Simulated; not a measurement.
**Geometry relaxation of Si₂H₇F**

System: Si₂H₇F.
Method: RHF/def2-mTZVP.

The input holds or restrains some coordinates. It belongs to a series of runs on one base structure; here: pulled along the bonds that form and break, towards end A. Figures and captions count atoms from 1; the log counts them from 0 in places.

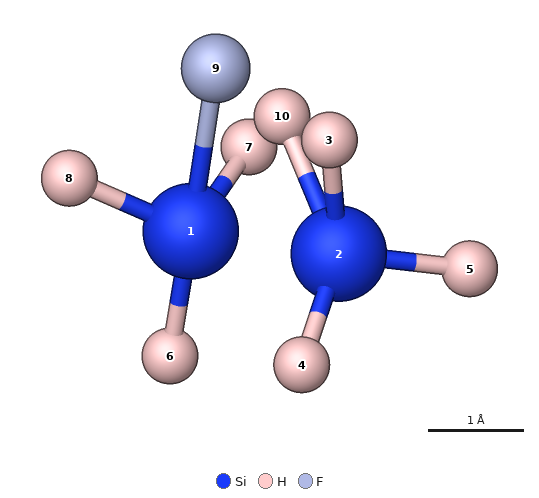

Fig. 1: The structure as given in the input (ball-and-stick view, seen at a tilt; atoms are numbered from 1 in the order of the input).

Input
```yaml
crystal:
  periodic: [false, false, false]
  atoms:
    - { symbol: Si, position_ang: [0.0, 0.0, 0.0] }
    - { symbol: Si, position_ang: [0.0, 0.0, 2.57] }
    - { symbol: H, position_ang: [-1.3148, -0.4067, 3.0574] }
    - { symbol: H, position_ang: [1.0096, -0.9353, 3.0574] }
    - { symbol: H, position_ang: [0.3052, 1.342, 3.0574] }
    - { symbol: H, position_ang: [1.3768, 0.0, -0.4862] }
    - { symbol: H, position_ang: [-0.6877, 1.1914, -0.4862] }
    - { symbol: H, position_ang: [-0.6877, -1.1914, -0.4862] }
    - { symbol: F, position_ang: [-1.7936, 0.0, 0.596] }
    - { symbol: H, position_ang: [-1.3834, 0.0, 1.7088] }
basis:
  gaussian: { orbitals: def2-mTZVP }
hamiltonian:
  xc: hf
relax:
  f_tol: 0.15
  max_steps: 25
  restrain:
    - { distance: [0, 8], at: 2.79, k: 30.0 }
    - { distance: [9, 1], at: 2.66, k: 30.0 }
    - { distance: [0, 1], at: 2.22, k: 30.0 }
    - { distance: [9, 8], at: 0.92, k: 30.0 }
output:
  orbitals: {}
```

Hardware: 1 thread of Intel Xeon (Granite Rapids), 32 GiB of memory available, shared host.

Launch command:
```bash
dft run input.yaml --threads 1 --pin off --max-ram 2048MiB --backend cpu --events-out ev --progress --plain --runs-dir out
```

Output
```
The last accepted step is kept in [file] (removed where the run ends without a failure and the disk answers)
Engine: dft, x86_64-unknown-linux-gnu
Functional definition: HF
  exchange = exact_x
  correlation = 0
847 factors; integrals over basis functions are off by at most 6.6e-4 eV
mean field evaluation 1: about -18534.6594 eV, gradient 2.9e1 eV
mean field evaluation 2: about -18534.7699 eV, gradient 3.0e1 eV
mean field evaluation 4: about -18537.1404 eV, gradient 2.9e0 eV
mean field evaluation 8: about -18537.1937 eV, gradient 2.1e-1 eV
mean field -18537.19421610 eV, -681.2293224801 hartree, gradient 2.4e-5 eV, S^2 0.000000; 0 other end points of the search recorded, 0 dependent functions left out
the calculation of the forces begins
reference -18537.19421610 eV, -681.2293224801 hartree; 22, 22 occupied and 62, 62 virtual orbitals, 847 factors
relax step   1: F+E_penalty+E_count = -18537.19421610 eV  Δ(F+E_penalty+E_count) = +0.000e0 eV  max|allowed force component| = 5.230e0 eV/Å  E_restraint = 30.97512165 eV  max|allowed force component, restraints' pulls added| = 3.254e1 eV/Å  Δτ_max = 0.0000 Å  (35 SCF iters, accepted)
  distance Si 0 - F 8 = 1.8900 Å
  distance H 9 - Si 1 = 1.6296 Å
  distance Si 0 - Si 1 = 2.5700 Å
  distance H 9 - F 8 = 1.1860 Å
these checks for a lower state are left out or cut short: starts, cluster_reference, orbital_swaps, neighbouring_geometries, increment
847 factors; integrals over basis functions are off by at most 6.5e-4 eV
mean field evaluation 16: about -18539.1645 eV, gradient 9.1e-1 eV
mean field -18539.16844599 eV, -681.3018740903 hartree, gradient 4.2e-5 eV, S^2 0.000000; 0 other end points of the search recorded, 0 dependent functions left out
[... from here on the field's lines of each further geometry are left out, up to the last ...]
relax step   2: F+E_penalty+E_count = -18539.16844599 eV  Δ(F+E_penalty+E_count) = -1.974e0 eV  max|allowed force component| = 4.748e0 eV/Å  E_restraint = 16.16186193 eV  max|allowed force component, restraints' pulls added| = 2.306e1 eV/Å  Δτ_max = 0.1947 Å  (30 SCF iters, accepted)
relax step   3: F+E_penalty+E_count = -18539.75668802 eV  Δ(F+E_penalty+E_count) = -5.882e-1 eV  max|allowed force component| = 4.134e0 eV/Å  E_restraint = 6.54239044 eV  max|allowed force component, restraints' pulls added| = 1.552e1 eV/Å  Δτ_max = 0.1946 Å  (29 SCF iters, accepted)
relax step   4: F+E_penalty+E_count = -18540.24836492 eV  Δ(F+E_penalty+E_count) = -4.917e-1 eV  max|allowed force component| = 3.747e0 eV/Å  E_restraint = 1.75143918 eV  max|allowed force component, restraints' pulls added| = 8.016e0 eV/Å  Δτ_max = 0.1949 Å  (31 SCF iters, accepted)
relax step   5: F+E_penalty+E_count = -18540.97674971 eV  Δ(F+E_penalty+E_count) = -7.284e-1 eV  max|allowed force component| = 2.325e0 eV/Å  E_restraint = 0.20020714 eV  max|allowed force component, restraints' pulls added| = 2.317e0 eV/Å  Δτ_max = 0.1948 Å  (31 SCF iters, accepted)
relax step   6: F+E_penalty+E_count = -18541.39755935 eV  Δ(F+E_penalty+E_count) = -4.208e-1 eV  max|allowed force component| = 1.615e0 eV/Å  E_restraint = 0.05411590 eV  max|allowed force component, restraints' pulls added| = 9.088e-1 eV/Å  Δτ_max = 0.1941 Å  (31 SCF iters, accepted)
relax step   7: F+E_penalty+E_count = -18541.41866056 eV  Δ(F+E_penalty+E_count) = -2.110e-2 eV  max|allowed force component| = 1.541e0 eV/Å  E_restraint = 0.04341911 eV  max|allowed force component, restraints' pulls added| = 1.311e0 eV/Å  Δτ_max = 0.2000 Å  (30 SCF iters, accepted)
relax step   8: F+E_penalty+E_count = -18541.34987287 eV  Δ(F+E_penalty+E_count) = +6.879e-2 eV  max|allowed force component| = 1.371e0 eV/Å  E_restraint = 0.03574767 eV  max|allowed force component, restraints' pulls added| = 7.793e-1 eV/Å  Δτ_max = 0.1998 Å  (31 SCF iters, rejected (line search))
the calculation of the forces begins
reference -18541.45759128 eV, -681.3859986283 hartree; 22, 22 occupied and 62, 62 virtual orbitals, 847 factors
relax step   9: F+E_penalty+E_count = -18541.45759128 eV  Δ(F+E_penalty+E_count) = -3.893e-2 eV  max|allowed force component| = 1.434e0 eV/Å  E_restraint = 0.03580109 eV  max|allowed force component, restraints' pulls added| = 7.649e-2 eV/Å  Δτ_max = 0.0999 Å  (31 SCF iters, accepted)
```

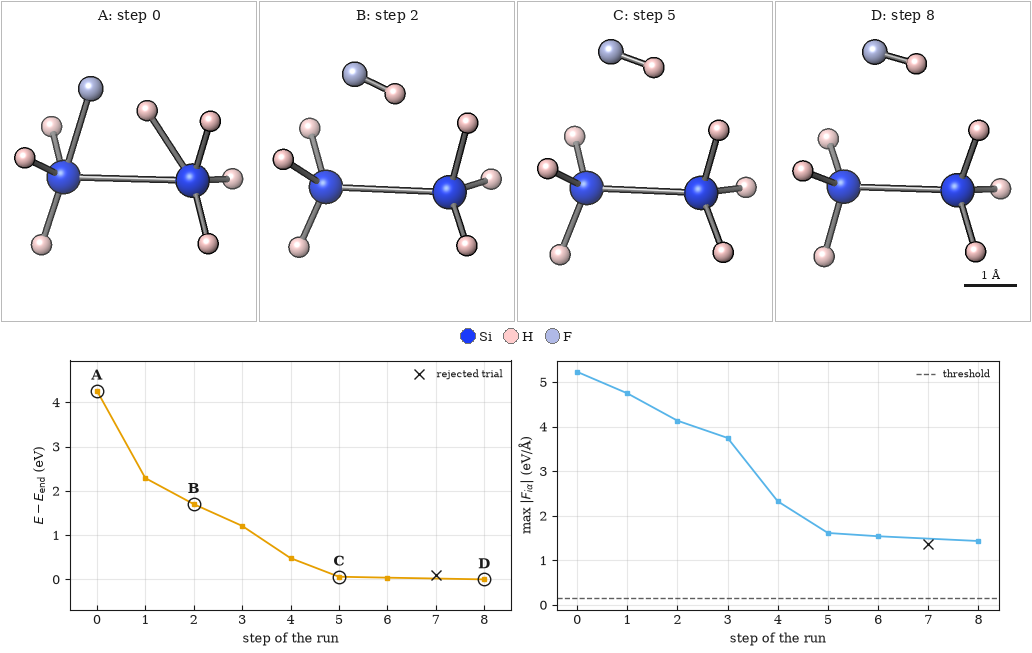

Fig. 2: Frames of the restrained relaxation (ball-and-stick view, seen at a tilt) above the curves, on which the letters mark them (the first geometry is step 0 here and step 1 in the log).

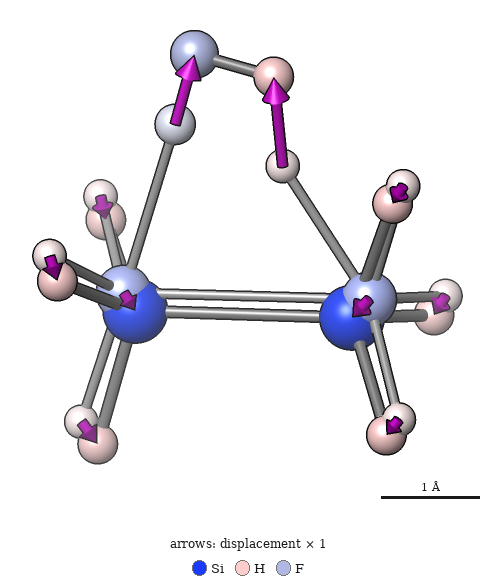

Fig. 3: Start (faint) and end (solid) with the displacements as pink arrows, at true length (ball-and-stick view, seen at a tilt). The two geometries are laid on each other by the best rigid fit. H10 moves most after the best rigid fit: 1.00 Å. Largest moves by element: H 1.00 Å, F 0.76 Å, Si 0.28 Å. Among the contacts that change: Si2–H10 1.630 → 2.671 Å, Si1–F9 1.890 → 2.803 Å, Si1–Si2 2.570 → 2.265 Å, F9–H10 1.186 → 0.913 Å. New bonds form: F9–H10 (1.19 → 0.91 Å). Bonds break: Si1–F9 (1.89 → 2.80 Å), Si2–H10 (1.63 → 2.67 Å). Among the angles that change: H3–Si2–H4 109.4° → 105.9°, Si2–Si1–H7 109.5° → 112.3°, Si2–Si1–H6 109.5° → 106.8°. After 8 geometry steps the energy has fallen by 4.263 eV. Largest force component: 5.2 eV/Å at the start, 1.4 eV/Å at the end. The line search rejected the trial step at point 7 (counted from 0) and went back. (Atoms are counted from 1 in the order of the input.)

```
  distance Si 0 - F 8 = 2.8032 Å
  distance H 9 - Si 1 = 2.6705 Å
  distance Si 0 - Si 1 = 2.2653 Å
  distance H 9 - F 8 = 0.9130 Å
847 factors; integrals over basis functions are off by at most 7.8e-4 eV
mean field -18541.45759128 eV, -681.3859986283 hartree, gradient 2.5e-5 eV, S^2 0.000000; 1 other end points of the search recorded, 0 dependent functions left out
the calculation of the forces begins
reference -18541.45759128 eV, -681.3859986283 hartree; 22, 22 occupied and 62, 62 virtual orbitals, 847 factors
Total energy: -18541.45759128 eV, -681.3859986283 hartree
Atom 0 at     0.204597     0.014618     0.118726 Å, force     0.411720    -0.003852    -1.434472 eV/Å
Atom 1 at     0.193531     0.018649     2.384017 Å, force     0.220045     0.017303     1.374212 eV/Å
Atom 2 at    -1.136161    -0.365088     2.922947 Å, force    -0.010555    -0.003579     0.066559 eV/Å
Atom 3 at     1.152484    -0.956749     2.939369 Å, force     0.011766    -0.000002    -0.012122 eV/Å
Atom 4 at     0.500596     1.352596     2.938754 Å, force     0.010204    -0.004232    -0.006992 eV/Å
Atom 5 at     1.626722     0.005050    -0.302610 Å, force    -0.009513     0.004625     0.021317 eV/Å
Atom 6 at    -0.410989     1.224973    -0.444649 Å, force    -0.005292    -0.003669    -0.003319 eV/Å
Atom 7 at    -0.417522    -1.209526    -0.410879 Å, force     0.007744    -0.006596    -0.018069 eV/Å
Atom 8 at    -2.517923     0.066749     0.784198 Å, force    -0.332243    -0.055294     0.324421 eV/Å
Atom 9 at    -2.370935    -0.151272     1.658526 Å, force    -0.303875     0.055296    -0.311534 eV/Å
Dipole moment:     0.064199    -0.067335     0.317353 e Å
```

Trajectory as extended XYZ (Å, eV, eV/Å), 9 frames, from step=1 to step=9
```
10
Properties=species:S:1:pos:R:3:forces:R:3 step=1 energy=-18537.19422
Si    0.0000    0.0000    0.0000   -0.6116   0.0368  -0.1113
Si    0.0000    0.0000    2.5700    4.6130   0.5193   0.0770
H    -1.3148   -0.4067    3.0574   -0.8237   0.0662   0.0352
H     1.0096   -0.9353    3.0574   -0.1288  -0.3476   0.3197
H     0.3052    1.3420    3.0574   -0.1741   0.2058   0.3446
H     1.3768    0.0000   -0.4862    0.6612  -0.0007   0.3358
H    -0.6877    1.1914   -0.4862    1.3814   0.8922  -0.7458
H    -0.6877   -1.1914   -0.4862    1.3956  -0.9136  -0.7445
F    -1.7936    0.0000    0.5960   -2.7813   0.1651   5.2302
H    -1.3834    0.0000    1.7088   -3.5318  -0.6235  -4.7411
10
Properties=species:S:1:pos:R:3:forces:R:3 step=2 energy=-18539.16845
Si    0.0840    0.0003    0.0387   -1.5885   0.0092  -0.1008
Si    0.1366    0.0035    2.5714   -0.6524   0.4923  -1.4763
H    -1.2985   -0.3997    3.0491    1.0159   0.3372  -0.4574
H     1.0226   -0.9484    3.0666    1.1738  -1.1469   0.9320
H     0.3081    1.3486    3.0628    0.2680   0.4978   0.4165
H     1.3950    0.0000   -0.4860    1.5761   0.0003  -0.2828
H    -0.6691    1.1909   -0.4883    1.3355  -0.0042  -0.0054
H    -0.6690   -1.1910   -0.4882    1.3479  -0.0032   0.0011
F    -1.9392    0.0014    0.6601   -1.2440   0.1459   4.7484
H    -1.5462   -0.0056    1.6022   -3.2322  -0.3283  -3.7753
10
Properties=species:S:1:pos:R:3:forces:R:3 step=3 energy=-18539.75669
Si    0.1965    0.0003    0.0794   -4.1343   0.0161  -0.2898
Si    0.2381    0.0093    2.5396   -3.1218   0.6484  -1.2070
H    -1.2752   -0.3948    3.0410    1.9143   0.4021  -0.6935
H     1.0414   -0.9631    3.0790    1.6543  -1.4392   1.0971
H     0.3138    1.3538    3.0662    0.5389   0.4437   0.2922
H     1.4257    0.0000   -0.4973    2.8847  -0.0004  -0.9632
H    -0.6535    1.1814   -0.4805    1.5745  -0.6007   0.5468
H    -0.6533   -1.1815   -0.4804    1.5839   0.5928   0.5563
F    -2.0875    0.0028    0.7237   -2.9111   0.1842  -2.0101
H    -1.7216   -0.0082    1.5179    0.0165  -0.2471   2.6712
10
Properties=species:S:1:pos:R:3:forces:R:3 step=4 energy=-18540.24836
Si    0.2528    0.0010    0.1267   -3.7468   0.0157  -1.4921
Si    0.3129    0.0183    2.4942   -3.4982   0.3097   0.1151
H    -1.2195   -0.3853    3.0211    1.9631   0.3925  -0.8918
H     1.0750   -0.9866    3.0987    1.2862  -0.8861   0.7110
H     0.3307    1.3599    3.0687    0.6751   0.2253   0.0828
H     1.4802    0.0000   -0.5131    2.1371   0.0021  -0.6353
H    -0.6162    1.1645   -0.4609    1.4413  -0.6348   0.8069
H    -0.6157   -1.1645   -0.4604    1.4522   0.6339   0.8267
F    -2.2819    0.0069    0.7119   -1.9755   0.1631  -1.7059
H    -1.8939   -0.0143    1.5015    0.2657  -0.2213   2.1826
10
Properties=species:S:1:pos:R:3:forces:R:3 step=5 energy=-18540.97675
Si    0.2517    0.0027    0.1513   -1.7273  -0.0036  -2.1969
Si    0.3210    0.0170    2.4510   -2.3246   0.0174   1.3961
H    -1.1345   -0.3720    2.9658    1.2003   0.2246  -0.6963
H     1.1195   -0.9915    3.1032    0.6947  -0.2155   0.1521
H     0.3803    1.3599    3.0570    0.5776   0.0116  -0.1166
H     1.5295    0.0003   -0.5059    0.9363   0.0072  -0.0553
H    -0.5525    1.1599   -0.4132    0.8257  -0.2570   0.5812
H    -0.5512   -1.1590   -0.4105    0.8381   0.2635   0.6017
F    -2.4519    0.0177    0.6800   -0.6152   0.0696   0.1202
H    -2.0874   -0.0349    1.5097   -0.4057  -0.1177   0.2137
10
Properties=species:S:1:pos:R:3:forces:R:3 step=6 energy=-18541.39756
Si    0.2209    0.0030    0.1342   -0.1521   0.0136  -1.6148
Si    0.2517    0.0094    2.4128   -0.3383   0.1308   1.5457
H    -1.1284   -0.3849    2.8935    0.3742   0.0959  -0.1167
H     1.1731   -0.9533    3.0425    0.0700  -0.0075  -0.0922
H     0.4798    1.3573    3.0017    0.0703  -0.2018  -0.1709
H     1.5800    0.0022   -0.4347    0.1651   0.0032   0.1054
H    -0.4798    1.2171   -0.3571    0.2642  -0.1937   0.0798
H    -0.4772   -1.2168   -0.3510    0.2661   0.1877   0.0949
F    -2.5261    0.0439    0.6849   -0.1682  -0.0781   0.9324
H    -2.2695   -0.0779    1.5616   -0.5512   0.0498  -0.7636
10
Properties=species:S:1:pos:R:3:forces:R:3 step=7 energy=-18541.41866
Si    0.1991    0.0273    0.1168    0.4523   0.0045  -1.5413
Si    0.2274    0.0295    2.3853   -0.2931   0.1548   1.4152
H    -1.1568   -0.3068    2.8496    0.2829  -0.0225   0.2000
H     1.1191   -0.9728    2.9964    0.0526  -0.0134  -0.0836
H     0.5269    1.3625    2.9599    0.0460  -0.1162  -0.0777
H     1.6117   -0.0141   -0.3269    0.0306   0.0065  -0.0223
H    -0.3940    1.2591   -0.4459    0.0212  -0.1416   0.1112
H    -0.4557   -1.1885   -0.4081    0.0587   0.0928   0.0508
F    -2.5256    0.0452    0.8003   -0.1420  -0.3694   1.0986
H    -2.3277   -0.2413    1.6611   -0.5093   0.4044  -1.1509
10
Properties=species:S:1:pos:R:3:forces:R:3 step=8 energy=-18541.34987 accepted=F
Si    0.2709    0.0081    0.1162   -0.2342   0.0817  -1.3422
Si    0.1183    0.0183    2.3762    0.8654  -0.0396   1.3705
H    -1.1598   -0.3840    3.0338    0.0619   0.0377  -0.3101
H     1.1377   -0.9467    2.8308   -0.0033  -0.0384   0.3050
H     0.4650    1.3534    2.9002   -0.0426   0.0262   0.1108
H     1.6717    0.0097   -0.3796   -0.0569  -0.0092   0.2963
H    -0.3933    1.2151   -0.3990    0.0823  -0.0186  -0.2105
H    -0.3814   -1.2198   -0.3634    0.0645  -0.0409  -0.2055
F    -2.4506    0.0894    0.7929   -0.4954  -0.1390   0.6601
H    -2.4542   -0.1434    1.6802   -0.2415   0.1401  -0.6743
10
Properties=species:S:1:pos:R:3:forces:R:3 step=9 energy=-18541.45759
Si    0.2046    0.0146    0.1187    0.4117  -0.0039  -1.4345
Si    0.1935    0.0186    2.3840    0.2200   0.0173   1.3742
H    -1.1362   -0.3651    2.9229   -0.0106  -0.0036   0.0666
H     1.1525   -0.9567    2.9394    0.0118   0.0000  -0.0121
H     0.5006    1.3526    2.9388    0.0102  -0.0042  -0.0070
H     1.6267    0.0050   -0.3026   -0.0095   0.0046   0.0213
H    -0.4110    1.2250   -0.4446   -0.0053  -0.0037  -0.0033
H    -0.4175   -1.2095   -0.4109    0.0077  -0.0066  -0.0181
F    -2.5179    0.0667    0.7842   -0.3322  -0.0553   0.3244
H    -2.3709   -0.1513    1.6585   -0.3039   0.0553  -0.3115
```

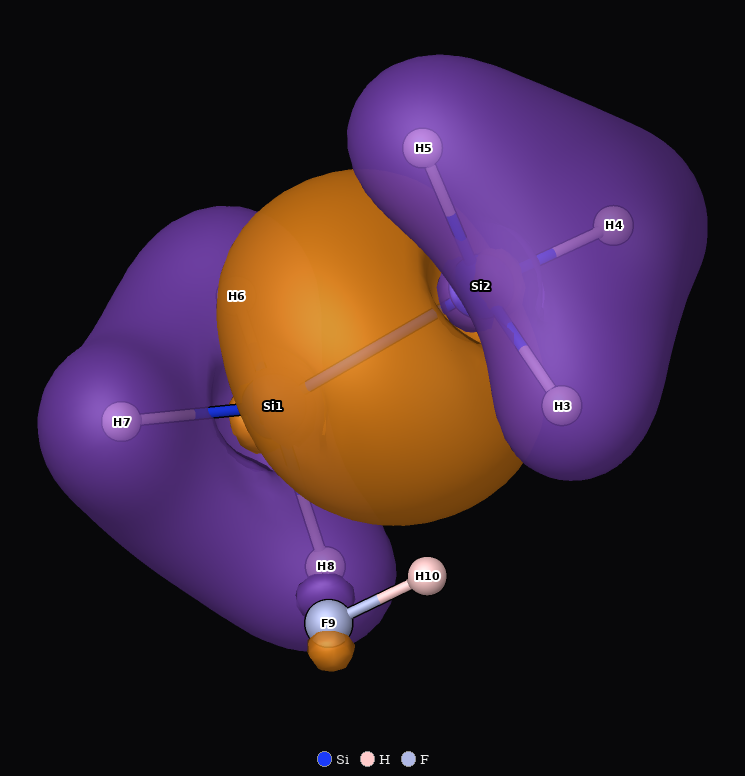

Fig. 4: One frontier orbital at ±0.08 Å⁻³ᐟ² (orange and purple are the two phases), seen at an oblique angle. The HOMO, at −11.47 eV. It lies mainly on Si2 (40 %) and Si1 (35 %).

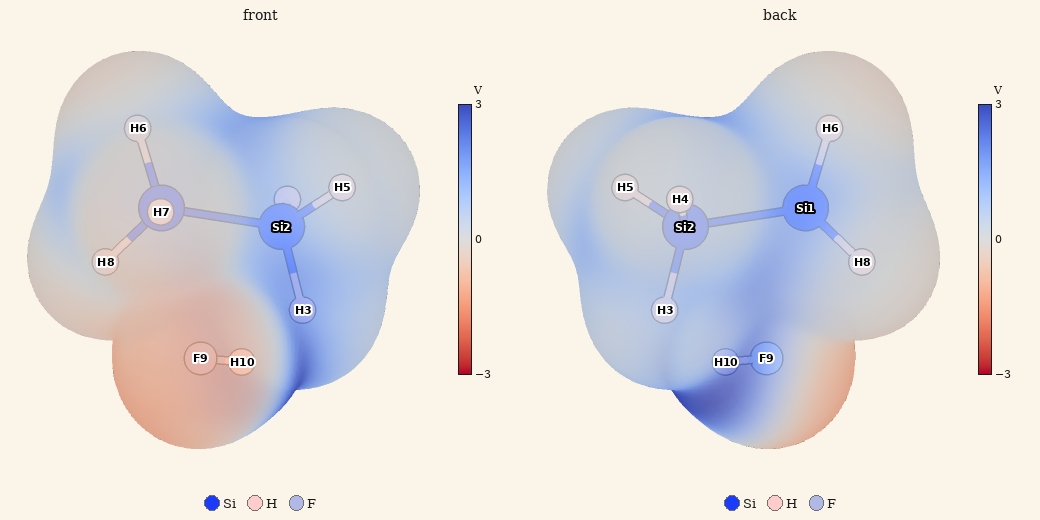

Fig. 5: The electrostatic potential painted on the density surface at 0.002 e/bohr³, seen at a tilt and from behind; red is negative and blue positive.

Key numbers

```tsv
quantity	value
outcome	converged under the restraints of the input
total energy	−18541.4576 eV
mean-field energy	−18541.4576 eV
largest force (length of the vector) at the end, held atoms and coordinates included	1.492 eV/Å
wall time	7.6 s
peak memory	0.15 GiB
```
